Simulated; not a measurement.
# Lead, beta-Sn type under revPBE: from relaxation to bulk modulus

The plan for lead in the beta-Sn type structure: relax it, solve it on a dense k-mesh, then scale the cell to 7 volumes from 88 to 112 % of the relaxed one and try a fit of the equation of state. Spin polarisation is left out. The k-meshes are 11×11×7 for the relaxation; 19×19×15 for the dense run; 13×13×10 for the volumes.

Program: an electronic-structure code. Level of theory: DFT revPBE, plane waves (420 eV) with PAW, scalar-relativistic; PAW files made under PBE, frozen cores solved again for the functional. These are calculated values, not measurements.

### 1 The system as given

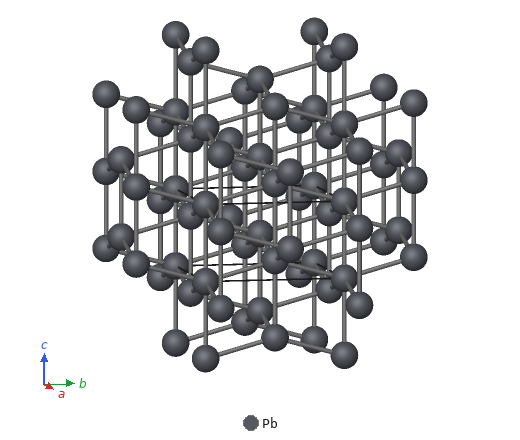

Start, viewed slightly off an axis; lead dark grey. 1×1×2 conventional cells are drawn; the run uses a primitive one. Any atoms on the faces are drawn again on the opposite ones, and bonded neighbours outside are added.

As a file:

```cif
data_structure
_symmetry_space_group_name_H-M 'I4_1/amd:1'
_symmetry_Int_Tables_number 141
_cell_length_a 6.1562
_cell_length_b 6.1562
_cell_length_c 3.3613
_cell_angle_alpha 90.000
_cell_angle_beta 90.000
_cell_angle_gamma 90.000
_cell_volume 127.39
loop_
_atom_site_label
_atom_site_type_symbol
_atom_site_symmetry_multiplicity
_atom_site_Wyckoff_symbol
_atom_site_fract_x
_atom_site_fract_y
_atom_site_fract_z
_atom_site_occupancy
Pb1 Pb 4 a 0.00000 0.00000 0.00000 1
```

### 2 Geometry optimisation

input.yaml

```yaml
crystal:
  lattice:
    - [-3.078113441, 3.078113441, 1.6806499388]
    - [3.078113441, -3.078113441, 1.6806499388]
    - [3.078113441, 3.078113441, -1.6806499388]
  atoms:
    - { symbol: Pb, position: [0.0, 0.0, 0.0] }
    - { symbol: Pb, position: [0.75, 0.25, 0.5] }
hamiltonian:
  xc: revpbe
  pseudopotentials:
    kind: paw
    paw:
      Pb: "pseudopotentials/Pb.paw"
basis:
  ecutwfc: 420
  fft_grid_basis: typed
kpoints:
  mp_grid: { grid: [11, 11, 7], shift: [0, 0, 0] }
magnetization:
  spin_polarized: false
scf:
  occupations: { method: fermi_dirac, width: 0.1 }
relax:
  max_steps: 60
  f_tol: 0.01
  cell: {}
```

Run with:

```
$ dft run input.yaml --threads 2 --pin off --max-ram 5120MiB --backend cpu --events-out ev --progress --plain --runs-dir out
```

Output:

```text
Warning: crystal.symmetry: narrowed to the stabiliser of the k-point mesh — unitary ops 16 → 4; excluded 12 operations that carry a point of the 11×11×7 mesh (shift [0, 0, 0]) off the mesh (the run samples exactly the mesh kpoints.mp_grid names, as under crystal.symmetry.detect: false, and its converged state has the mesh's symmetry, not the crystal's; ε∞, the Born charges and the force constants of a linear response (`dielectric:` by the response, `phonons.method: dfpt`) are averaged over those of the crystal's operations that the state keeps within a tolerance, where `mesh_tensors`, `unaveraged_element` or `gamma_mean_max_change_ev_ang2` stands beside them; a row that `dielectric.field_direction` solves alone is averaged likewise, with nothing beside; a Γ-centred mesh of equal divisions is mapped onto itself by every operation and keeps the whole group, as does a half-shifted one under kpoints.further_shifts: images)
Warning: RAYON_NUM_THREADS=2 ignored (pool sized by the plan → 2); use --threads N
Engine: dft, aarch64-unknown-linux-gnu
Pseudopotentials: kind: paw
Pseudopotential: Pb, paw, valence charge 14, recommended cutoff 420 eV (normal), <dir>
Functional definition: revPBE
  parameter kappa = 1.245
  parameter beta = 0.06672455060314922
  exchange = pbe_x(kappa = kappa, mu = beta*pi^2/3)
  correlation = pbe_c(beta = beta)
Crystal: 2 atoms, lattice volume = 63.695 Å³
Basis set: ecut = 420 eV, 1269 PW (Γ), exchange–correlation on 64×64×64 points (8 copies of the dense FFT grid, shifted against one another)
Bands: 18, of which v1, the nominal top of the filled ones, is band 14 counted from 1 (13 counted from 0)
Symmetry: 4 space group operations
k-points: 234 of 847
Non-local potential: Pb, projectors of the file, l = 0: 2, l = 1: 2, l = 2: 2, l = 3: 2
PAW form: soft (Blöchl's): semilocal exchange-correlation on the pseudo side does not see the compensation charge
PAW frozen core: Pb, regenerated for the run's functional, and the local potential with it (the file was generated under x = pbe(κ = 0.804, μ = 0.2195149727645171), c = pbe(β = 0.06672455060314922))
PAW one-centre angular grid: Pb, 590 points (default); XC on 64 Gauss nodes
Initial density: superposition of atomic densities (neutral atoms: chi_scale 0, normalization atom), corrected by the library's trained network
Initial wavefunctions: pseudopotential atomic-orbital guess
Functional: x = revpbe(κ = 1.245, μ = 0.2195149727645171), c = pbe(β = 0.06672455060314922)
SCF iter   1: F=—  HF=-23834.262430 eV  |F-HF|=—  |Δ(HF+E_count)|=         —  Δρ=1.90e-3  dr2=1.66e-3  ethr=1.77e-3  ⟨swp⟩=6.0  Hψ=20668  notcnv=0
preconditioner: auto → Kerker (q_TF=auto, 2.379 Å⁻¹)  [metal: Δε(μ)=0.006 eV  Ē_g=16.972 eV  σ=0.100 eV  W_gap=0.01  n_scr=16 (ndim 8)  ℏωp=24.6 eV  f_vac=0.000  D(μ)=1.18/eV (n_scr^D=4)]
SCF iter   2: F=—  HF=-23834.260173 eV  |F-HF|=—  |Δ(HF+E_count)|=   2.26e-3  Δρ=7.49e-4  dr2=2.61e-4  ethr=5.92e-6  ⟨swp⟩=2.1  Hψ=8931  notcnv=0
SCF iter   3: F=—  HF=-23834.260185 eV  |F-HF|=—  |Δ(HF+E_count)|=   1.24e-5  Δρ=2.71e-4  dr2=4.52e-5  ethr=9.32e-7  ⟨swp⟩=2.5  Hψ=7570  notcnv=0
SCF iter   4: F=—  HF=-23834.260209 eV  |F-HF|=—  |Δ(HF+E_count)|=   2.37e-5  Δρ=9.10e-5  dr2=3.97e-6  ethr=1.61e-7  ⟨swp⟩=2.0  Hψ=7504  notcnv=0
SCF iter   5: F=—  HF=-23834.260209 eV  |F-HF|=—  |Δ(HF+E_count)|=   3.29e-7  Δρ=1.14e-5  dr2=1.02e-7  ethr=1.42e-8  ⟨swp⟩=2.0  Hψ=7529  notcnv=0
SCF iter   6: F=-23834.260210 eV  HF=-23834.260210 eV  |F-HF|=1.93e-9  |Δ(HF+E_count)|=   1.23e-7  Δρ=4.57e-6  dr2=1.45e-8  ethr=3.57e-10  ⟨swp⟩=4.2  Hψ=13542  notcnv=0
SCF 1 converged in 6 iterations: F = -23834.260210 eV  dr2 = 1.45e-8
relax step   1: F+E_penalty+E_count = -23834.26020962 eV  Δ(F+E_penalty+E_count) = +0.000e0 eV  max|allowed force component| = 4.796e-3 eV/Å  Δτ_max = 0.0000 Å  P = +2.957 GPa  Ω = 63.695 Å³  (6 SCF iters, dr2 threshold 1.00e-7 eV, accepted)
[... from here on, the SCF cycles and remarks between the steps are left out ...]
relax step   2: F+E_penalty+E_count = -23834.30311040 eV  Δ(F+E_penalty+E_count) = -4.290e-2 eV  max|allowed force component| = 4.489e-3 eV/Å  Δτ_max = 0.0003 Å  P = -0.228 GPa  Ω = 69.065 Å³  energy of the carried Pulay correction = -6.282e-4 eV  (6 SCF iters, dr2 threshold 2.00e-7 eV, accepted)
relax step   3: F+E_penalty+E_count = -23834.30379249 eV  Δ(F+E_penalty+E_count) = -6.821e-4 eV  max|allowed force component| = 5.577e-3 eV/Å  Δτ_max = 0.0015 Å  P = -0.045 GPa  Ω = 68.672 Å³  energy of the carried Pulay correction = -5.848e-4 eV  (4 SCF iters, dr2 threshold 2.00e-7 eV, accepted)
relax step   4: F+E_penalty+E_count = -23834.30508234 eV  Δ(F+E_penalty+E_count) = -1.290e-3 eV  max|allowed force component| = 9.128e-4 eV/Å  Δτ_max = 0.0142 Å  P = +0.010 GPa  Ω = 68.563 Å³  energy of the carried Pulay correction = -5.726e-4 eV  (5 SCF iters, dr2 threshold 3.91e-8 eV, accepted)
relax step   5: F+E_penalty+E_count = -23834.30916576 eV  Δ(F+E_penalty+E_count) = -4.083e-3 eV  max|allowed force component| = 7.446e-3 eV/Å  Δτ_max = 0.0501 Å  P = +0.271 GPa  Ω = 68.351 Å³  energy of the carried Pulay correction = -5.484e-4 eV  (6 SCF iters, dr2 threshold 6.23e-8 eV, accepted)
relax step   6: F+E_penalty+E_count = -23834.32666834 eV  Δ(F+E_penalty+E_count) = -1.750e-2 eV  max|allowed force component| = 1.515e-2 eV/Å  Δτ_max = 0.0463 Å  P = +0.284 GPa  Ω = 68.653 Å³  energy of the carried Pulay correction = -5.813e-4 eV  (6 SCF iters, dr2 threshold 2.00e-7 eV, accepted)
relax step   7: F+E_penalty+E_count = -23834.35470489 eV  Δ(F+E_penalty+E_count) = -2.804e-2 eV  max|allowed force component| = 5.034e-3 eV/Å  Δτ_max = 0.0320 Å  P = +0.116 GPa  Ω = 68.720 Å³  energy of the carried Pulay correction = -5.883e-4 eV  (6 SCF iters, dr2 threshold 2.00e-7 eV, accepted)
relax step   8: F+E_penalty+E_count = -23834.37184332 eV  Δ(F+E_penalty+E_count) = -1.714e-2 eV  max|allowed force component| = 2.438e-2 eV/Å  Δτ_max = 0.0019 Å  P = +0.265 GPa  Ω = 68.370 Å³  energy of the carried Pulay correction = -5.496e-4 eV  (6 SCF iters, dr2 threshold 2.00e-7 eV, accepted)
relax step   9: F+E_penalty+E_count = -23834.37891119 eV  Δ(F+E_penalty+E_count) = -7.068e-3 eV  max|allowed force component| = 1.645e-1 eV/Å  Δτ_max = 0.0434 Å  P = +0.618 GPa  Ω = 68.670 Å³  energy of the carried Pulay correction = -5.822e-4 eV  (6 SCF iters, dr2 threshold 2.00e-7 eV, accepted)
relax step  10: F+E_penalty+E_count = -23834.38800074 eV  Δ(F+E_penalty+E_count) = -9.090e-3 eV  max|allowed force component| = 1.920e-1 eV/Å  Δτ_max = 0.0963 Å  P = -0.862 GPa  Ω = 69.970 Å³  energy of the carried Pulay correction = -7.233e-4 eV  (6 SCF iters, dr2 threshold 2.00e-7 eV, accepted)
relax step  11: F+E_penalty+E_count = -23834.42276610 eV  Δ(F+E_penalty+E_count) = -3.477e-2 eV  max|allowed force component| = 1.138e-2 eV/Å  Δτ_max = 0.0373 Å  P = -0.223 GPa  Ω = 68.504 Å³  energy of the carried Pulay correction = -5.633e-4 eV  (6 SCF iters, dr2 threshold 2.00e-7 eV, accepted)
relax step  12: F+E_penalty+E_count = -23834.40534519 eV  Δ(F+E_penalty+E_count) = +1.742e-2 eV  max|allowed force component| = 1.649e-1 eV/Å  Δτ_max = 0.0356 Å  P = +1.336 GPa  Ω = 67.261 Å³  energy of the carried Pulay correction = -4.258e-4 eV  (6 SCF iters, dr2 threshold 2.00e-7 eV, rejected (line search))
relax step  13: F+E_penalty+E_count = -23834.42902406 eV  Δ(F+E_penalty+E_count) = -6.258e-3 eV  max|allowed force component| = 8.317e-3 eV/Å  Δτ_max = 0.0004 Å  P = -0.174 GPa  Ω = 68.678 Å³  energy of the carried Pulay correction = -5.860e-4 eV  (9 SCF iters, accepted)
relax step  14: F+E_penalty+E_count = -23834.43075174 eV  Δ(F+E_penalty+E_count) = -1.728e-3 eV  max|allowed force component| = 1.837e-2 eV/Å  Δτ_max = 0.0002 Å  P = +0.019 GPa  Ω = 68.454 Å³  energy of the carried Pulay correction = -5.628e-4 eV  (4 SCF iters, dr2 threshold 2.00e-7 eV, accepted)
relax step  15: F+E_penalty+E_count = -23834.43375253 eV  Δ(F+E_penalty+E_count) = -3.001e-3 eV  max|allowed force component| = 7.943e-3 eV/Å  Δτ_max = 0.0175 Å  P = +0.100 GPa  Ω = 67.596 Å³  energy of the carried Pulay correction = -4.644e-4 eV  (5 SCF iters, dr2 threshold 2.00e-7 eV, accepted)
relax step  16: F+E_penalty+E_count = -23834.43403426 eV  Δ(F+E_penalty+E_count) = -2.817e-4 eV  max|allowed force component| = 3.318e-3 eV/Å  Δτ_max = 0.0005 Å  P = +0.017 GPa  Ω = 67.851 Å³  energy of the carried Pulay correction = -4.932e-4 eV  (4 SCF iters, dr2 threshold 9.77e-8 eV, accepted)
relax step  17: F+E_penalty+E_count = -23834.43388233 eV  Δ(F+E_penalty+E_count) = +1.519e-4 eV  max|allowed force component| = 1.264e-2 eV/Å  Δτ_max = 0.0064 Å  P = -0.062 GPa  Ω = 68.080 Å³  energy of the carried Pulay correction = -5.189e-4 eV  (8 SCF iters, rejected (line search))
relax step  18: F+E_penalty+E_count = -23834.43405065 eV  Δ(F+E_penalty+E_count) = -1.640e-5 eV  max|allowed force component| = 2.862e-3 eV/Å  Δτ_max = 0.0011 Å  P = -0.013 GPa  Ω = 67.928 Å³  energy of the carried Pulay correction = -5.020e-4 eV  (7 SCF iters, accepted)
relax step  19: F+E_penalty+E_count = -23834.45161786 eV  Δ(F+E_penalty+E_count) = -1.757e-2 eV  max|allowed force component| = 3.065e-3 eV/Å  Δτ_max = 0.0000 Å  P = +0.494 GPa  Ω = 67.928 Å³  stress off target by 1.17e0 GPa  SCF on the basis re-selected at this cell (its energy is not comparable with the rows above)  (7 SCF iters)
relax step  20: F+E_penalty+E_count = -23834.45932978 eV  Δ(F+E_penalty+E_count) = -7.712e-3 eV  max|allowed force component| = 4.137e-3 eV/Å  Δτ_max = 0.0015 Å  P = +0.072 GPa  Ω = 68.585 Å³  energy of the carried Pulay correction = -7.714e-5 eV  (5 SCF iters, dr2 threshold 2.00e-7 eV, accepted)
relax step  21: F+E_penalty+E_count = -23834.46474517 eV  Δ(F+E_penalty+E_count) = -5.415e-3 eV  max|allowed force component| = 1.930e-2 eV/Å  Δτ_max = 0.0025 Å  P = +0.194 GPa  Ω = 68.062 Å³  energy of the carried Pulay correction = -1.038e-5 eV  (5 SCF iters, dr2 threshold 2.00e-7 eV, accepted)
relax step  22: F+E_penalty+E_count = -23834.46582781 eV  Δ(F+E_penalty+E_count) = -1.083e-3 eV  max|allowed force component| = 1.560e-2 eV/Å  Δτ_max = 0.0168 Å  P = +0.001 GPa  Ω = 68.011 Å³  energy of the carried Pulay correction = -2.762e-6 eV  (5 SCF iters, dr2 threshold 2.00e-7 eV, accepted)
relax step  23: F+E_penalty+E_count = -23834.46655157 eV  Δ(F+E_penalty+E_count) = -7.238e-4 eV  max|allowed force component| = 1.903e-3 eV/Å  Δτ_max = 0.0003 Å  P = -0.068 GPa  Ω = 68.063 Å³  energy of the carried Pulay correction = -9.112e-6 eV  (4 SCF iters, dr2 threshold 9.70e-8 eV, accepted)
relax step  24: F+E_penalty+E_count = -23834.46633115 eV  Δ(F+E_penalty+E_count) = +2.204e-4 eV  max|allowed force component| = 2.432e-3 eV/Å  Δτ_max = 0.0077 Å  P = -0.072 GPa  Ω = 67.766 Å³  energy of the carried Pulay correction = +2.685e-5 eV  (5 SCF iters, dr2 threshold 5.55e-8 eV, rejected (line search))
relax step  25: F+E_penalty+E_count = -23834.46692894 eV  Δ(F+E_penalty+E_count) = -3.774e-4 eV  max|allowed force component| = 3.118e-3 eV/Å  Δτ_max = 0.0023 Å  P = -0.038 GPa  Ω = 67.899 Å³  energy of the carried Pulay correction = +1.012e-5 eV  (8 SCF iters, accepted)
relax step  26: F+E_penalty+E_count = -23834.46698571 eV  Δ(F+E_penalty+E_count) = -5.677e-5 eV  max|allowed force component| = 2.650e-3 eV/Å  Δτ_max = 0.0039 Å  P = +0.028 GPa  Ω = 67.643 Å³  energy of the carried Pulay correction = +4.127e-5 eV  (5 SCF iters, dr2 threshold 1.35e-8 eV, accepted)
relax step  27: F+E_penalty+E_count = -23834.46702364 eV  Δ(F+E_penalty+E_count) = -3.794e-5 eV  max|allowed force component| = 1.663e-3 eV/Å  Δτ_max = 0.0005 Å  P = -0.009 GPa  Ω = 67.751 Å³  energy of the carried Pulay correction = +2.812e-5 eV  (4 SCF iters, dr2 threshold 1.29e-8 eV, accepted)
relax step  28: F+E_penalty+E_count = -23834.46704752 eV  Δ(F+E_penalty+E_count) = -2.388e-5 eV  max|allowed force component| = 1.673e-3 eV/Å  Δτ_max = 0.0000 Å  P = -0.013 GPa  Ω = 67.751 Å³  stress off target by 3.81e-2 GPa  SCF on the basis re-selected at this cell (its energy is not comparable with the rows above)  (5 SCF iters)
basis re-selected at this cell: Δ(F+E_penalty+E_count) = -2.388e-5 eV, ΔP = -0.004 GPa vs the last step (what re-selecting the basis moved, of the pressure what is left beyond the Pulay correction that the steps carried, after the strain that the cell walked since its last selection, with what the two solves' SCF thresholds leave and, on support functions, any second-order correction that the steps lacked; it is no measure of the basis error at this ecutwfc). The dense FFT grid was sized anew with the basis: this SCF ran on 40×40×30 points, the steps before it on 40×40×32, so part of this shift can come from that change (see relax.cell in the input reference). This SCF's stress stands 3.81e-2 GPa from its target on what of the cell is left free (relax.cell.stress_tol is 5.00e-2 GPa) and its largest allowed force component is 1.67e-3 eV/Å (relax.f_tol is 1.00e-2 eV/Å): within both
SCF converged after 5 iterations
Free energy (F): -23834.467048 eV
Harris-Foulkes:  -23834.467048 eV  (|F-HF|=1.46e-11)
Internal energy: -23834.429568 eV  (E = F + TS)
E sigma→0 (E₀):  -23834.448308 eV
Entropy (-TS):   -0.037479 eV (-18.740 meV/atom)
Fermi energy:    9.447919 eV
--- Per-component energies (eV) ---
  E_band       = -114.086234
  E_kinetic    = 575.953511
  E_local      = -2213.595855  (includes V_loc(G=0)·N_el)
  E_nonlocal   = 698.811724
  E_hartree    = 878.739731
  E_xc         = -440.978700
  E_vxc        = -263.115352  (∫ρ·V_xc dr)
  E_paw        = -20832.948999  (= ΣΔE_a)
  E_vpaw       = -669.619751  (= ΣTr[D̂ρ^β])
  E_aug_tail   = 0.000093  (compensation charges beyond the density's cutoff)
  E_ewald      = -2500.521751
  E_core_change = 0.110676  (= ΣΔE_core)
  E_smearing   = -0.037479  (= −TS)
  E_closure    = 0.000000  (closes the sum)
  Σ components = -23834.467048   (vs F -23834.467048, Δ=0.00e0)
--- Forces (eV/Å), atoms counted from 1 ---
  atom   1  Pb     0.00167286    -0.00167286     0.00000000
  atom   2  Pb    -0.00167286     0.00167286     0.00000000
  max |Σ_I F_I| component: 0.00e0 eV/Å
--- Stress (GPa, compression-positive) ---
       -0.022778      -0.015298       0.000420
       -0.015298      -0.022778       0.000420
        0.000420       0.000420       0.007169
  P = ⅓ Tr σ = -0.0128 GPa (-0.128 kbar)
--- Relaxed structure (26 steps of the walk, 23 accepted, 2 SCFs on fresh bases) ---
  F+E_penalty+E_count = -23834.46704752 eV   max|allowed force component| = 1.673e-3 eV/Å   (the final SCF, on the basis selected at the relaxed cell)
  cell:  # Å, volume = 67.7512 Å³
    - [-4.10807825167958, 3.8186840598355056, 1.7141022754476278]
    - [3.8186840598355056, -4.10807825167958, 1.7141022754476278]
    - [2.6826226626400365, 2.6826226626400365, -2.244128267831628]
  atoms:
    - { symbol: Pb, position: [-0.009651514283174439, 0.009651514283174446, 6.938893903907228e-18] }
    - { symbol: Pb, position: [0.7596515142831741, 0.24034848571682552, 0.4999999999999998] }
```

Run time: 2.4 min. Hardware: 2 threads of Arm Neoverse V2, shared host; peak memory 0.54 GiB.

Step by step:

```
step  energy change (meV/atom)  largest force (eV/Å)  pressure (GPa)  volume (Å³/atom)  accepted
   1                      0.00                0.0048            2.96            31.848       yes
   2                    -21.45                0.0045           -0.23            34.532       yes
   3                    -21.79                0.0056           -0.05            34.336       yes
   4                    -22.44                0.0009            0.01            34.282       yes
   5                    -24.48                0.0074            0.27            34.176       yes
   6                    -33.23                0.0151            0.28            34.326       yes
   7                    -47.25                0.0050            0.12            34.360       yes
   8                    -55.82                0.0244            0.26            34.185       yes
   9                    -59.35                0.1645            0.62            34.335       yes
  10                    -63.90                0.1920           -0.86            34.985       yes
  11                    -81.28                0.0114           -0.22            34.252       yes
  12                    -72.57                0.1649            1.34            33.631        no
  13                    -84.41                0.0083           -0.17            34.339       yes
  14                    -85.27                0.0184            0.02            34.227       yes
  15                    -86.77                0.0079            0.10            33.798       yes
  16                    -86.91                0.0033            0.02            33.926       yes
  17                    -86.84                0.0126           -0.06            34.040        no
  18                    -86.92                0.0029           -0.01            33.964       yes
  19                    -95.70                0.0031            0.49            33.964       yes
  20                    -99.56                0.0041            0.07            34.293       yes
  21                   -102.27                0.0193            0.19            34.031       yes
  22                   -102.81                0.0156            0.00            34.006       yes
  23                   -103.17                0.0019           -0.07            34.031       yes
  24                   -103.06                0.0024           -0.07            33.883        no
  25                   -103.36                0.0031           -0.04            33.950       yes
  26                   -103.39                0.0027            0.03            33.821       yes
  27                   -103.41                0.0017           -0.01            33.876       yes
  28                   -103.42                0.0017           -0.01            33.876       yes
```

Steps that repeat a cell are solved on a basis chosen anew, so their changes of energy are no gain of the relaxation.

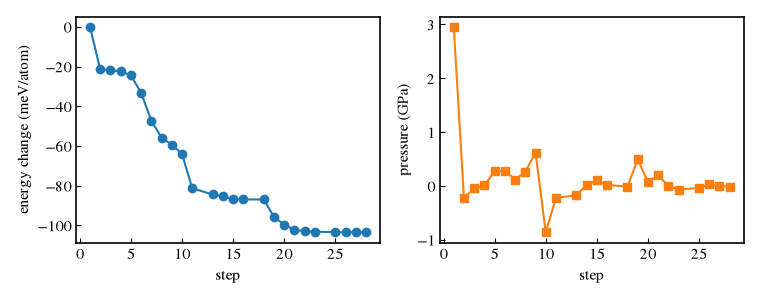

Energy and pressure over the accepted steps.

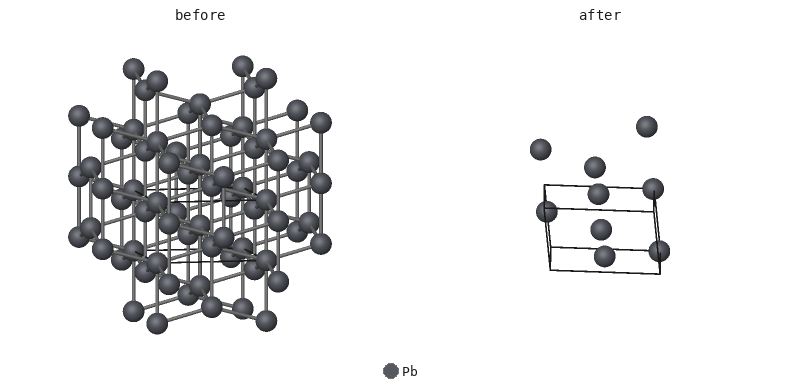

Start and end of the relaxation side by side. The cells drawn are those of the first picture.

Changes in the cell that was computed:

|  | before | after | change |
| --- | --- | --- | --- |
| a (Å) | 4.666 | 5.865 | +25.7 % |
| b (Å) | 4.666 | 5.865 | +25.7 % |
| c (Å) | 4.666 | 4.408 | -5.5 % |
| α (°) | 97.45 | 100.30 | +2.9 % |
| β (°) | 97.45 | 100.30 | +2.9 % |
| γ (°) | 137.78 | 145.76 | +5.8 % |
| volume (Å³/atom) | 31.848 | 33.876 | +6.4 % |
| shortest distance (Å) | 3.191 | 3.398 | +6.5 % |
| space group (spins left aside) | I4_1/amd | C2/c | changed |

[end of part 1 of 2]
